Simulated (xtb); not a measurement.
# Polarizability calculation of Si₃NH₈F

The run: polarizability calculation of Si₃NH₈F, SMILES F[SiH2]N([SiH3])[SiH3]. Method and program: PTB (xtb 6.7.1 later snapshot).

The geometry comes from this level: PBE0-D4/def2-TZVP.

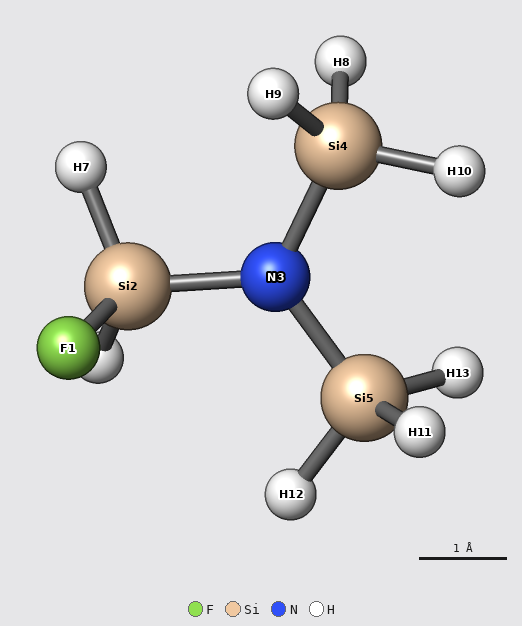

*The structure (ball-and-stick view, seen at a tilt; atoms are numbered from 1 in the order of the input).*

Bond lengths as drawn: F–Si 1.60 Å, H–Si 1.48 to 1.49 Å and N–Si 1.71 to 1.74 Å.

Input (start.xyz):
```
13

F      1.16100000     2.22870000     1.06020000
Si     1.12930000     1.28960000    -0.23340000
N      0.01210000     0.00530000    -0.03970000
Si     0.58450000    -1.59270000     0.36070000
Si    -1.70530000     0.27160000    -0.17230000
H      0.74860000     2.16060000    -1.36590000
H      2.48260000     0.70520000    -0.38560000
H      1.20940000    -2.25630000    -0.81270000
H      1.58210000    -1.52930000     1.45850000
H     -0.59380000    -2.38870000     0.79410000
H     -2.38420000     0.05040000     1.12990000
H     -1.90900000     1.67690000    -0.60750000
H     -2.29680000    -0.65610000    -1.17160000
```

Run on 1 thread of Arm Neoverse V1, 24 GiB of memory available, shared host.

Launch command:
```bash
xtb start.xyz --alpha --ptb -c 0 > out.txt
```

Output:
```
* xtb version 6.7.1
   ID    Z sym.   atoms
    1    9 F      1
    2   14 Si     2, 4, 5
    3    7 N      3
    4    1 H      6-13

           -------------------------------------------------
          |                Calculation Setup                |
           -------------------------------------------------

          program call               : xtb start.xyz --alpha --ptb -c 0
          coordinate file            : start.xyz
          omp threads                :                     1

molecular fragmentation (1/2 indicates fragments):
1111122122122
# atoms in fragment 1/2:     7     6
 fragment masses (1/2) :      119.28        6.05
CMA distance (Bohr)    :   0.999
constraining FC (au)   :  0.0500

           -------------------------------------------------
          |                      P T B                      |
           -------------------------------------------------

                              @@@ @

          ...................................................
          :                      SETUP                      :
          :.................................................:
          :  # atomic orbitals                 105          :
          :  # shells                           49          :
          :  # electrons                        32          :
          :  # open shells                       0          :
          :  max. iterations                     2          :
          :  Hamiltonian                       PTB          :
          :  PC potential                    false          :
          :  electronic temp.          300.0000000     K    :
          :  -> integral cutoff          0.2500000E+02      :
          :  verbosity level                     2          :
          ...................................................

          --- Calculation progress: ---
              1st iteration...
              2nd iteration...
          --- Two-step SCF done. ---

           -------------------------------------------------
          |                Property Printout                |
           -------------------------------------------------

    * Orbital Energies and Occupations

         #    Occupation            Energy/Eh            Energy/eV
      -------------------------------------------------------------
         1        2.0000           -1.3237672             -36.0215
       ...           ...                  ...                  ...
         4        2.0000           -0.7287051             -19.8291
         5        2.0000           -0.6766309             -18.4121
         6        2.0000           -0.5833916             -15.8749
         7        2.0000           -0.5793857             -15.7659
         8        2.0000           -0.5591364             -15.2149
         9        2.0000           -0.4786805             -13.0256
        10        2.0000           -0.4725758             -12.8594
        11        2.0000           -0.4470308             -12.1643
        12        2.0000           -0.3958130             -10.7706
        13        2.0000           -0.3879901             -10.5577
        14        2.0000           -0.3839599             -10.4481
        15        2.0000           -0.3583994              -9.7525
        16        2.0000           -0.3261087              -8.8739 (HOMO)
        17                          0.1316795               3.5832 (LUMO)
        18                          0.1947732               5.3000
        19                          0.2185219               5.9463
        20                          0.2313622               6.2957
        21                          0.2455033               6.6805
        22                          0.2599455               7.0735
        23                          0.2665760               7.2539
        24                          0.2814032               7.6574
        25                          0.2971095               8.0848
        26                          0.3137352               8.5372
        27                          0.3558227               9.6824
       ...                                ...                  ...
       105                        176.3444645            4798.5771
      -------------------------------------------------------------
                  HL-Gap            0.4577881 Eh           12.4570 eV
             Fermi-level            0.0000000 Eh            0.0000 eV

    * Atomic partial charges (q)     Shell populations (p)
    ------------------------------------------------------------------------------------
      #  sym   q                     1          2          3          4          5
    ------------------------------------------------------------------------------------
      1  F    -0.34455               1.33184    0.47973    3.97657    1.54200    0.01441
      2  Si    0.65656               0.57320    0.16207    1.53618    0.39890    0.67309
      3  N    -0.53789               0.81287    0.35831    2.86745    1.46096    0.03831
      4  Si    0.45246               0.62377    0.18628    1.79347    0.50214    0.44187
      5  Si    0.45428               0.62380    0.18613    1.79168    0.50103    0.44308
      6  H    -0.08313               0.78205    0.24507    0.05602
      7  H    -0.08477               0.78285    0.24658    0.05535
      8  H    -0.08649               0.78628    0.23705    0.06316
      9  H    -0.08346               0.78262    0.23804    0.06280
     10  H    -0.08558               0.78113    0.24237    0.06207
     11  H    -0.08388               0.78379    0.23744    0.06264
     12  H    -0.08673               0.78106    0.24364    0.06203
     13  H    -0.08683               0.78618    0.23818    0.06247
    ------------------------------------------------------------------------------------
      total:   0.00000

Wiberg/Mayer (AO) data.
largest (>0.10) Wiberg bond orders for each atom

 ---------------------------------------------------------------------------
     #   Z sym  total        # sym  WBO       # sym  WBO       # sym  WBO
 ---------------------------------------------------------------------------
     1   9      1.049 --     2      0.965
     2  14      3.925 --     3      1.054     1      0.965     7      0.941
                             6      0.939
     3   7      3.210 --     2      1.054     4      0.990     5      0.986
     4  14      3.872 --     3      0.990     8      0.966     9      0.966
                            10      0.965
     5  14      3.873 --     3      0.986    13      0.967    11      0.966
                            12      0.963
     6   1      1.052 --     2      0.939
     7   1      1.055 --     2      0.941
     8   1      1.049 --     4      0.966
     9   1      1.050 --     4      0.966
    10   1      1.058 --     4      0.965
    11   1      1.049 --     5      0.966
    12   1      1.052 --     5      0.963
    13   1      1.051 --     5      0.967
 ---------------------------------------------------------------------------

Topologies differ in total number of bonds
Writing topology from bond orders to xtbtopo.mol

 --------------------------------------
    Molecular dipole moment (a.u.)
    X        Y        Z
 --------------------------------------
   -0.0581  -0.3211  -0.3455
 --------------------------------------
    Total dipole moment (a.u. / Debye):
    0.4752   1.2079

 --------------------------------------
    Molecular quadrupole tensor: (a.u.)
         X         Y         Z
    X    1.2228
    Y   -2.7389   -1.7926
    Z   -3.3322   -6.0726    0.5698

 --------------------------------------
    Numerical polarizability tensor: (a.u.)
         X         Y         Z
    X   71.6938   -0.1301    0.2422
    Y   -0.1301   70.3906   -2.8736
    Z    0.2422   -2.8736   60.7050
 --------------------------------------
    Total isotropic dipole polarizability (a.u. / Å³):
   67.5965  10.0168

------------------------------------------------------------------------
------------------------------------------------------------------------
 total:
 *  cpu-time:     0 d,  0 h,  0 min,  0.051 sec
 * ratio c/w:     1.000 speedup
 SCF:
 *  cpu-time:     0 d,  0 h,  0 min,  0.049 sec
 * ratio c/w:     1.000 speedup
```

Standard error:
```
normal termination of xtb
```

Summary:

```tsv
quantity	value
outcome	converged
electrons treated	32
HOMO	−8.87 eV
LUMO	3.58 eV
dipole moment	1.21 D
peak memory	0.076 GiB
```
